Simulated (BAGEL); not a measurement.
**One shape, several levels: singlet CH4BNO**

Aim: a comparison of 6 runs (HF/6-31G*, HF/6-311+G**, B3LYP/6-31G*, B3LYP/6-311+G**, PBE0/6-311+G**, RI-MP2/6-311+G**) of singlet CH4BNO. 

The calculation is run with BAGEL 1.2.2.

2 further runs of the same task are left out: 2 set aside as unsound or not needed.

**1. Starting point**

CH4BNO: 8 atoms, total charge 0, spin state singlet. SMILES of the parent species: `[BH2-]NC=O`. The coordinates come from a GFN2-xTB relaxation. This is one conformer, not always the lowest. That shape belongs to the parent species and isn't relaxed for this state.

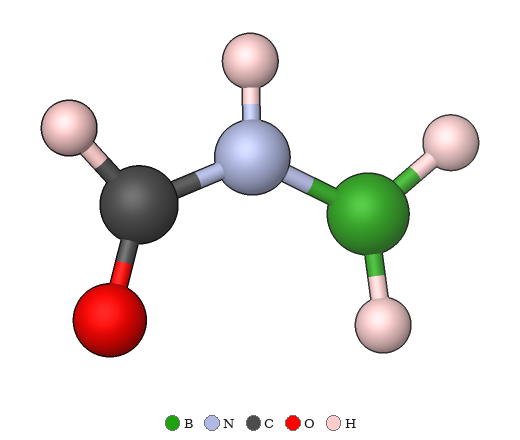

Viewed from a chosen angle; boron green, nitrogen light blue, carbon dark grey, oxygen red, hydrogen pink.

**2. A single-point energy at HF/6-31G(d) (density fitting with qzvpp-jkfit, spherical functions) (run 1)**

Contents of input.json:

```json
{ "bagel" : [

{
  "title" : "molecule",
  "basis" : "6-31gs.json",
  "df_basis" : "qzvpp-jkfit",
  "angstrom" : "true",
  "geometry" : [
    { "atom" : "B", "xyz" : [   -0.378840,    1.193730,   -0.384980 ] },
    { "atom" : "N", "xyz" : [    0.373680,    0.078060,    0.077210 ] },
    { "atom" : "C", "xyz" : [    0.065520,   -1.239200,    0.328340 ] },
    { "atom" : "O", "xyz" : [   -1.057980,   -1.806170,    0.189110 ] },
    { "atom" : "H", "xyz" : [    0.220350,    2.225190,   -0.510600 ] },
    { "atom" : "H", "xyz" : [   -1.523770,    1.105570,   -0.655760 ] },
    { "atom" : "H", "xyz" : [    1.350860,    0.264020,    0.268590 ] },
    { "atom" : "H", "xyz" : [    0.950190,   -1.821200,    0.688070 ] }
  ]
},
{
  "title" : "hf"
},
{
  "title" : "print",
  "file" : "orbitals.molden",
  "orbitals" : "true"
}

]}
```

The basis set 6-31G* is read from a file made from the Basis Set Exchange's data (not shown).

On the command line:

```console
$ BAGEL_NUM_THREADS=1 BAGEL input.json > input.out
```

Standard output:

```text
* using 1 threads per process

  ===============================================================
  ===============================================================

  *** Geometry ***

  { "atom" : "B", "xyz" : [     -0.715904,      2.255823,     -0.727507 ] },
  { "atom" : "N", "xyz" : [      0.706153,      0.147512,      0.145906 ] },
  { "atom" : "C", "xyz" : [      0.123815,     -2.341749,      0.620473 ] },
  { "atom" : "O", "xyz" : [     -1.999292,     -3.413167,      0.357366 ] },
  { "atom" : "H", "xyz" : [      0.416401,      4.205000,     -0.964894 ] },
  { "atom" : "H", "xyz" : [     -2.879508,      2.089225,     -1.239207 ] },
  { "atom" : "H", "xyz" : [      2.552755,      0.498925,      0.507562 ] },
  { "atom" : "H", "xyz" : [      1.795599,     -3.441569,      1.300264 ] },

  Number of auxiliary basis functions:      376

  Since a DF basis is specified, we compute 2- and 3-index integrals:
    o Being stored without compression. Storage requirement is 0.012 GB

  Number of basis functions:       64
  Number of electrons      :       30

    * METHOD: MOLECULE                             0.12

  *** RHF ***

  === Nuclear Repulsion ===
   103.1700025141

      * DIIS with orbital gradients will be used.

  === RHF iteration (6-31gs.json) ===
      0       -193.96849642          0.02779620           0.02
      1       -194.09707845          0.02057732           0.02
      2       -194.20657816          0.00314362           0.02
      3       -194.20947457          0.00149343           0.03
      4       -194.21017723          0.00025110           0.02
      5       -194.21024625          0.00012780           0.02
      6       -194.21026194          0.00005466           0.02
      7       -194.21026513          0.00001367           0.02
      8       -194.21026525          0.00000352           0.02
      9       -194.21026525          0.00000196           0.02
     10       -194.21026526          0.00000051           0.02
     11       -194.21026526          0.00000015           0.02
     12       -194.21026526          0.00000006           0.02
     13       -194.21026526          0.00000003           0.02
     14       -194.21026526          0.00000001           0.02
     15       -194.21026526          0.00000000           0.02
    * SCF iteration converged.

    * Permanent dipole moment:
           (   -1.491922,    -0.671561,    -0.210429) a.u.

    * METHOD: HF                                   0.48

    * METHOD: PRINT                                0.01

  ===============================================================
```

Run time: 0.74 s. Hardware: 1 thread of Arm Neoverse V1, shared host.

**3. The energy at HF/6-311+G(d,p) (density fitting with qzvpp-jkfit) (run 2)**

Contents of job.json:

```json
{ "bagel": [

{
  "title": "molecule",
  "basis": "6-311+gss.json",
  "df_basis": "qzvpp-jkfit",
  "angstrom": true,
  "geometry": [
    { "atom": "B", "xyz": [   -0.378840,    1.193730,   -0.384980 ] },
    { "atom": "N", "xyz": [    0.373680,    0.078060,    0.077210 ] },
    { "atom": "C", "xyz": [    0.065520,   -1.239200,    0.328340 ] },
    { "atom": "O", "xyz": [   -1.057980,   -1.806170,    0.189110 ] },
    { "atom": "H", "xyz": [    0.220350,    2.225190,   -0.510600 ] },
    { "atom": "H", "xyz": [   -1.523770,    1.105570,   -0.655760 ] },
    { "atom": "H", "xyz": [    1.350860,    0.264020,    0.268590 ] },
    { "atom": "H", "xyz": [    0.950190,   -1.821200,    0.688070 ] }
  ]
},
{
  "title": "hf"
},
{
  "title": "print",
  "file": "orbitals.molden",
  "orbitals": true
}

]}
```

The basis set 6-311+G** is read from a file made from the Basis Set Exchange's data (not shown).

On the command line:

```console
$ BAGEL_NUM_THREADS=1 BAGEL job.json > job.out
```

Standard output:

```text
* using 1 threads per process

  ===============================================================
  ===============================================================

  *** Geometry ***

  { "atom" : "B", "xyz" : [     -0.715904,      2.255823,     -0.727507 ] },
  { "atom" : "N", "xyz" : [      0.706153,      0.147512,      0.145906 ] },
  { "atom" : "C", "xyz" : [      0.123815,     -2.341749,      0.620473 ] },
  { "atom" : "O", "xyz" : [     -1.999292,     -3.413167,      0.357366 ] },
  { "atom" : "H", "xyz" : [      0.416401,      4.205000,     -0.964894 ] },
  { "atom" : "H", "xyz" : [     -2.879508,      2.089225,     -1.239207 ] },
  { "atom" : "H", "xyz" : [      2.552755,      0.498925,      0.507562 ] },
  { "atom" : "H", "xyz" : [      1.795599,     -3.441569,      1.300264 ] },

  Number of auxiliary basis functions:      376

  Since a DF basis is specified, we compute 2- and 3-index integrals:
    o Being stored without compression. Storage requirement is 0.038 GB

  Number of basis functions:      112
  Number of electrons      :       30

    * METHOD: MOLECULE                             0.18

  *** RHF ***

  === Nuclear Repulsion ===
   103.1700025141

      * DIIS with orbital gradients will be used.

  === RHF iteration (6-311+gss.json) ===
      0       -193.92213853          0.02873183           0.05
      1       -194.12142591          0.02044362           0.05
      2       -194.26253642          0.00315394           0.05
      3       -194.26627202          0.00175242           0.05
      4       -194.26749256          0.00023986           0.05
      5       -194.26757088          0.00012344           0.05
      6       -194.26758961          0.00006162           0.05
      7       -194.26759548          0.00001581           0.05
      8       -194.26759576          0.00000562           0.05
      9       -194.26759579          0.00000327           0.05
     10       -194.26759579          0.00000071           0.05
     11       -194.26759579          0.00000038           0.05
     12       -194.26759579          0.00000008           0.05
     13       -194.26759579          0.00000004           0.05
     14       -194.26759579          0.00000002           0.05
     15       -194.26759579          0.00000001           0.05
    * SCF iteration converged.

    * Permanent dipole moment:
           (   -1.531691,    -0.744218,    -0.200742) a.u.

    * METHOD: HF                                   0.95

    * METHOD: PRINT                                0.03

  ===============================================================
```

Run time: 1.3 s. Hardware: 1 thread of Arm Neoverse V1, shared host; peak memory 0.12 GiB.

Runs 3 to 4 aren't shown in full; the table further down has their settings and results.

**4. The energy at PBE0/6-311+G(d,p) (density fitting with qzvpp-jkfit) (run 5)**

Contents of job.json:

```json
{ "bagel" : [

{
  "title" : "molecule",
  "basis" : "6-311+gss.json",
  "df_basis" : "qzvpp-jkfit",
  "angstrom" : "true",
  "geometry" : [
    { "atom" : "B", "xyz" : [   -0.378840,    1.193730,   -0.384980 ] },
    { "atom" : "N", "xyz" : [    0.373680,    0.078060,    0.077210 ] },
    { "atom" : "C", "xyz" : [    0.065520,   -1.239200,    0.328340 ] },
    { "atom" : "O", "xyz" : [   -1.057980,   -1.806170,    0.189110 ] },
    { "atom" : "H", "xyz" : [    0.220350,    2.225190,   -0.510600 ] },
    { "atom" : "H", "xyz" : [   -1.523770,    1.105570,   -0.655760 ] },
    { "atom" : "H", "xyz" : [    1.350860,    0.264020,    0.268590 ] },
    { "atom" : "H", "xyz" : [    0.950190,   -1.821200,    0.688070 ] }
  ]
},
{
  "title" : "ks",
  "xc_func" : "pbe0"
},
{
  "title" : "print",
  "file" : "orbitals.molden",
  "orbitals" : "true"
}

]}
```

The basis set 6-311+G** is read from a file made from the Basis Set Exchange's data (not shown).

On the command line:

```console
$ BAGEL_NUM_THREADS=1 BAGEL job.json > job.out
```

Standard output:

```text
* using 1 threads per process

  ===============================================================
  ===============================================================

  *** Geometry ***

  { "atom" : "B", "xyz" : [     -0.715904,      2.255823,     -0.727507 ] },
  { "atom" : "N", "xyz" : [      0.706153,      0.147512,      0.145906 ] },
  { "atom" : "C", "xyz" : [      0.123815,     -2.341749,      0.620473 ] },
  { "atom" : "O", "xyz" : [     -1.999292,     -3.413167,      0.357366 ] },
  { "atom" : "H", "xyz" : [      0.416401,      4.205000,     -0.964894 ] },
  { "atom" : "H", "xyz" : [     -2.879508,      2.089225,     -1.239207 ] },
  { "atom" : "H", "xyz" : [      2.552755,      0.498925,      0.507562 ] },
  { "atom" : "H", "xyz" : [      1.795599,     -3.441569,      1.300264 ] },

  Number of auxiliary basis functions:      376

  Since a DF basis is specified, we compute 2- and 3-index integrals:
    o Being stored without compression. Storage requirement is 0.038 GB

  Number of basis functions:      112
  Number of electrons      :       30

    * METHOD: MOLECULE                             0.18

  *** Kohn-Sham DFT ***

    * Removing 14369 points whose weight is below 1.00e-10
    * Grid points: 104879

  === Nuclear Repulsion ===
   103.1700025141

       - DIIS with orbital gradients will be used.

  === KS iteration (pbe0 / 6-311+gss.json) ===
      0       -150.01245777          0.20232668           0.38
      1       -132.43411277          0.15578797           0.38
      2       -132.71872378          0.20563222           0.39
      3       -183.42036527          0.11500268           0.41
      4       -186.94855090          0.08772460           0.39
      5       -194.66250580          0.03817662           0.38
      6       -194.94074105          0.02509452           0.38
      7       -195.10537954          0.01354846           0.37
      8       -195.13991033          0.01120330           0.37
      9       -195.18106140          0.00191379           0.39
     10       -195.18224500          0.00049255           0.38
     11       -195.18233620          0.00009585           0.39
     12       -195.18233915          0.00003927           0.39
     13       -195.18233956          0.00001910           0.38
     14       -195.18233968          0.00000682           0.40
     15       -195.18233970          0.00000214           0.39
     16       -195.18233970          0.00000034           0.39
     17       -195.18233970          0.00000021           0.38
     18       -195.18233970          0.00000004           0.37
     19       -195.18233970          0.00000001           0.37
    * SCF iteration converged.

    * Permanent dipole moment:
           (   -1.380718,    -0.614837,    -0.193594) a.u.

    * METHOD: KS                                   8.33

    * METHOD: PRINT                                0.03

  ===============================================================
```

Wall time 8.7 s (1 thread of Arm Neoverse V1, shared host); peak memory 0.52 GiB.

**5. A single-point energy at RI-MP2/6-311+G(d,p) (density fitting with qzvpp-jkfit) (run 6)**

Contents of job.json:

```json
{ "bagel" : [

{
  "title" : "molecule",
  "basis" : "6-311+gss.json",
  "df_basis" : "qzvpp-jkfit",
  "angstrom" : true,
  "geometry" : [
    { "atom" : "B", "xyz" : [      -0.378840,       1.193730,      -0.384980 ] },
    { "atom" : "N", "xyz" : [       0.373680,       0.078060,       0.077210 ] },
    { "atom" : "C", "xyz" : [       0.065520,      -1.239200,       0.328340 ] },
    { "atom" : "O", "xyz" : [      -1.057980,      -1.806170,       0.189110 ] },
    { "atom" : "H", "xyz" : [       0.220350,       2.225190,      -0.510600 ] },
    { "atom" : "H", "xyz" : [      -1.523770,       1.105570,      -0.655760 ] },
    { "atom" : "H", "xyz" : [       1.350860,       0.264020,       0.268590 ] },
    { "atom" : "H", "xyz" : [       0.950190,      -1.821200,       0.688070 ] }
  ]
},

{ "title" : "hf" },

{ "title" : "mp2", "ncore" : 4 }

]}
```

The basis set 6-311+G** is read from a file made from the Basis Set Exchange's data (not shown).

On the command line:

```console
$ BAGEL_NUM_THREADS=1 BAGEL job.json > job.out
```

Standard output:

```text
* using 1 threads per process

  ===============================================================
  ===============================================================

  *** Geometry ***

  { "atom" : "B", "xyz" : [     -0.715904,      2.255823,     -0.727507 ] },
  { "atom" : "N", "xyz" : [      0.706153,      0.147512,      0.145906 ] },
  { "atom" : "C", "xyz" : [      0.123815,     -2.341749,      0.620473 ] },
  { "atom" : "O", "xyz" : [     -1.999292,     -3.413167,      0.357366 ] },
  { "atom" : "H", "xyz" : [      0.416401,      4.205000,     -0.964894 ] },
  { "atom" : "H", "xyz" : [     -2.879508,      2.089225,     -1.239207 ] },
  { "atom" : "H", "xyz" : [      2.552755,      0.498925,      0.507562 ] },
  { "atom" : "H", "xyz" : [      1.795599,     -3.441569,      1.300264 ] },

  Number of auxiliary basis functions:      376

  Since a DF basis is specified, we compute 2- and 3-index integrals:
    o Being stored without compression. Storage requirement is 0.038 GB

  Number of basis functions:      112
  Number of electrons      :       30

    * METHOD: MOLECULE                             0.18

  *** RHF ***

  === Nuclear Repulsion ===
   103.1700025141

      * DIIS with orbital gradients will be used.

  === RHF iteration (6-311+gss.json) ===
      0       -193.92213853          0.02873183           0.05
      1       -194.12142591          0.02044362           0.05
      2       -194.26253642          0.00315394           0.05
      3       -194.26627202          0.00175242           0.05
      4       -194.26749256          0.00023986           0.05
      5       -194.26757088          0.00012344           0.05
      6       -194.26758961          0.00006162           0.05
      7       -194.26759548          0.00001581           0.05
      8       -194.26759576          0.00000562           0.05
      9       -194.26759579          0.00000327           0.05
     10       -194.26759579          0.00000071           0.05
     11       -194.26759579          0.00000038           0.05
     12       -194.26759579          0.00000008           0.05
     13       -194.26759579          0.00000004           0.05
     14       -194.26759579          0.00000002           0.05
     15       -194.26759579          0.00000001           0.05
    * SCF iteration converged.

    * Permanent dipole moment:
           (   -1.531691,    -0.744218,    -0.200742) a.u.

    * METHOD: HF                                   0.94

  *** RHF ***

  === Nuclear Repulsion ===
   103.1700025141

      * DIIS with orbital gradients will be used.

  === RHF iteration (6-311+gss.json) ===
      0       -194.26759579          0.00000000           0.05
    * SCF iteration converged.

    * Permanent dipole moment:
           (   -1.531691,    -0.744218,    -0.200742) a.u.

  === DF-MP2 calculation ===

    * freezing 4 orbitals
    * 3-index integral transformation done
    * assembly done

      MP2 correlation energy:   -0.6048731559      0.05

      MP2 total energy:       -194.8724689508

    * METHOD: MP2                                  0.18

  ===============================================================
```

It took 1.4 s on 1 thread of Arm Neoverse V1, shared host; peak memory 0.12 GiB.

**6. The series**

```csv
run,level,frozen core orbitals,energy (Eh),dipole moment (D),HOMO energy (eV),LUMO energy (eV),wall time
1,"HF/6-31G* (density fitting with qzvpp-jkfit, spherical functions)",–,-194.210265,4.19,-11.81,2.65,0.74 s
2,HF/6-311+G** (density fitting with qzvpp-jkfit),–,-194.267596,4.36,-12.03,1.19,1.3 s
3,"B3LYP/6-31G* (density fitting with qzvpp-jkfit, spherical functions)",–,-195.356301,3.62,-7.34,-1.57,6 s
4,B3LYP/6-311+G** (density fitting with qzvpp-jkfit),–,-195.424245,3.87,-7.78,-2.10,9.3 s
5,PBE0/6-311+G** (density fitting with qzvpp-jkfit),–,-195.182340,3.87,-8.02,-1.85,8.7 s
6,RI-MP2/6-311+G** (density fitting with qzvpp-jkfit),4,-194.872469,–,–,–,1.4 s
```

**7. Summary of results**

| quantity | value |
| --- | --- |
| run 6: total energy | -194.87247 Eh |
| run 6: correlation energy (4 core orbitals frozen) | -604.9 mEh |

Over runs 1, 2, 3, 4, 5 the dipole moment (its size) runs from 3.62 D (B3LYP/6-31G*) to 4.36 D (HF/6-311+G**). The two ends differ in method and basis. Over runs 1, 2, 3, 4, 5 the HOMO–LUMO gap runs from 5.68 eV (B3LYP/6-311+G**) to 14.46 eV (HF/6-31G*). Totals of different functionals can't be ranked against each other. All runs together took 28 s, the longest 9.3 s.
